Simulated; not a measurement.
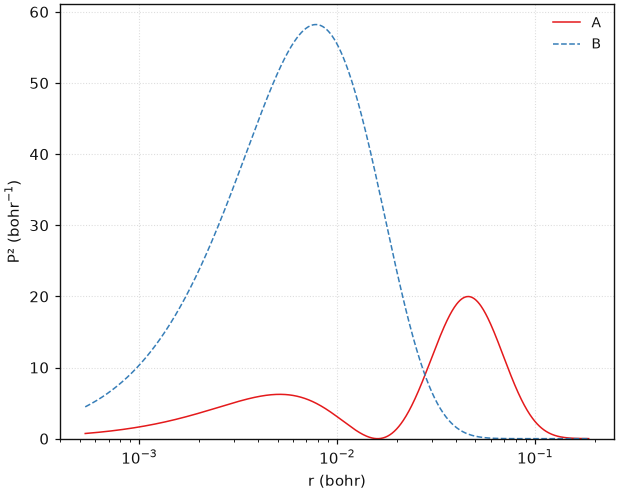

Pu⁸⁸⁺ (Z = 94, 6 electrons) in the configuration [He] 2s2 2p2 (high spin). Computed with the in-house radial solver: scalar-relativistic Kohn-Sham, r2SCAN, spin-polarised, spherical densities, finite nucleus.

The plot shows the radial probability densities P² of 1s up and 2s up.

Which curve belongs to which orbital?

A is 2s up; B is 1s up. 1s up: outer maximum at 0.00781 bohr, ⟨r⟩ = 0.0132 bohr, 0 nodes, eigenvalue −133.8 keV; 2s up: outer maximum at 0.0459 bohr, ⟨r⟩ = 0.0540 bohr, 1 node, eigenvalue −33.28 keV.

The run behind this took 0.06 s (wall time) on one thread (processor not recorded).
